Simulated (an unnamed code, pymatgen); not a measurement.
# An unknown phase: cell and symmetry from its lines

A single-phase powder gives the lines below with X-rays of λ = 0.7293 Å. It contains Mn, Al and Mg.

The pattern is calculated, not measured: kinematic powder X-ray diffraction, neutral independent atoms without anomalous dispersion, Lorentz-polarisation factor of an unpolarised beam without monochromator (pymatgen; isotropic B of 1.15 Å² (Mn), 1.2 Å² (Al) and 1.26 Å² (Mg)). Listed are lines of intensity 0.1 or more between 2° and 40°, the first 28.

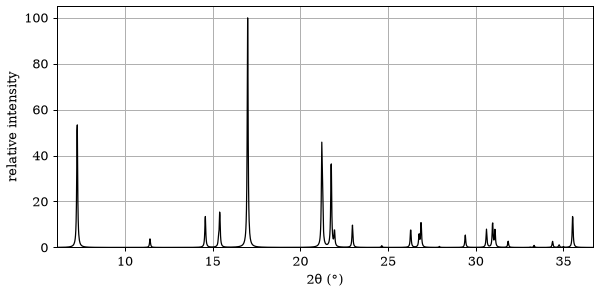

| 2θ (°) | d (Å) | I |
| --- | --- | --- |
| 7.275 | 5.7477 | 56.2 |
| 11.427 | 3.6629 | 3.7 |
| 14.579 | 2.8739 | 13.7 |
| 15.338 | 2.7325 | 3.2 |
| 15.404 | 2.7209 | 15.2 |
| 16.995 | 2.4678 | 100.0 |
| 21.222 | 1.9802 | 41.8 |
| 21.270 | 1.9758 | 13.7 |
| 21.757 | 1.9322 | 38.5 |
| 21.944 | 1.9159 | 7.0 |
| 22.969 | 1.8314 | 9.7 |
| 24.640 | 1.7090 | 0.8 |
| 26.290 | 1.6035 | 8.1 |
| 26.767 | 1.5754 | 5.4 |
| 26.883 | 1.5687 | 11.0 |
| 27.923 | 1.5114 | 0.4 |
| 29.402 | 1.4369 | 5.5 |
| 30.611 | 1.3814 | 7.8 |
| 30.960 | 1.3662 | 10.8 |
| 31.095 | 1.3605 | 7.8 |
| 31.845 | 1.3292 | 2.8 |
| 33.101 | 1.2801 | 0.1 |
| 33.323 | 1.2718 | 0.9 |
| 34.378 | 1.2339 | 2.6 |
| 34.724 | 1.2220 | 0.3 |
| 34.754 | 1.2210 | 1.0 |
| 34.997 | 1.2127 | 0.3 |
| 35.525 | 1.1953 | 14.2 |

Q: What are the crystal system, the lattice parameters and the possible space groups?

A cell with tetragonal axes accounts for every line: 1/d² = (h² + k²)/a² + l²/c². Least squares over the listed lines gives 1/a² = 0.066966 and 1/c² = 0.007567 Å⁻².

```
2θ (°)  1/d² obs  hkl  1/d² calc
 7.275   0.03027  002    0.03027
11.427   0.07454  101    0.07453
14.579   0.12107  004    0.12108
15.338   0.13393  110    0.13393
15.404   0.13508  103    0.13507
16.995   0.16421  112    0.16420
21.222   0.25500  114    0.25501
21.270   0.25614  105    0.25615
21.757   0.26786  200    0.26786
21.944   0.27243  006    0.27243
22.969   0.29813  202    0.29813
24.640   0.34239  211    0.34240
26.290   0.38895  204    0.38894
26.767   0.40293  213    0.40294
26.883   0.40636  116    0.40636
27.923   0.43778  107    0.43777
29.402   0.48433  008    0.48432
30.611   0.52401  215    0.52402
```

(The table shows the first 18 lines; the rest index alike.) Cell: a = 3.8643 Å, c = 11.4954 Å; volume 171.7 Å³.

All indices obey h+k+l=2n, so the lattice is body-centred (I). The space group sets no further condition on zones or rows. Absences alone leave I4, I-4, I4/m, I422, I4mm, I-4m2, I-42m and I4/mmm; intensities must choose among them.

The lines alone don't give the cell's content. In the model, 2 formula units of MgMn2Al2 fill the cell, 17.2 Å³ a site, density 3.64 g/cm³.

The structure behind the pattern is MgMn₂Al₂ in I4/mmm (no. 139):

| site | atom | x | y | z |
| --- | --- | --- | --- | --- |
| 4d | Mn | 0 | 1/2 | 1/4 |
| 4e | Al | 1/2 | 1/2 | 0.1087 |
| 2a | Mg | 0 | 0 | 0 |

A made-up structure: cell and coordinates come from a PBE relaxation of a made-up starting structure. For this simulation it was changed by hand, without relaxation: the Al site 2 is moved by 0.0259 Å.

Run times and hardware (MgMn2Al2), all on 4 threads of Arm Neoverse V1, shared host:

| program | run | level | atoms | k-mesh | cutoff | wall time |
| --- | --- | --- | --- | --- | --- | --- |
| pymatgen | X-ray powder pattern | – | – | – | – | 1.5 s |
| unnamed code | cell relaxation | PBE, spin-polarised | 5 | 9×9×9 | 420 eV | 62 s |

[Logs are printed without paths, hosts, clocks, repeated set-up lines and the standing remarks that a program may print on its own settings, such as how far it seeks lower states.]

[A formula made up here can match a known compound.]
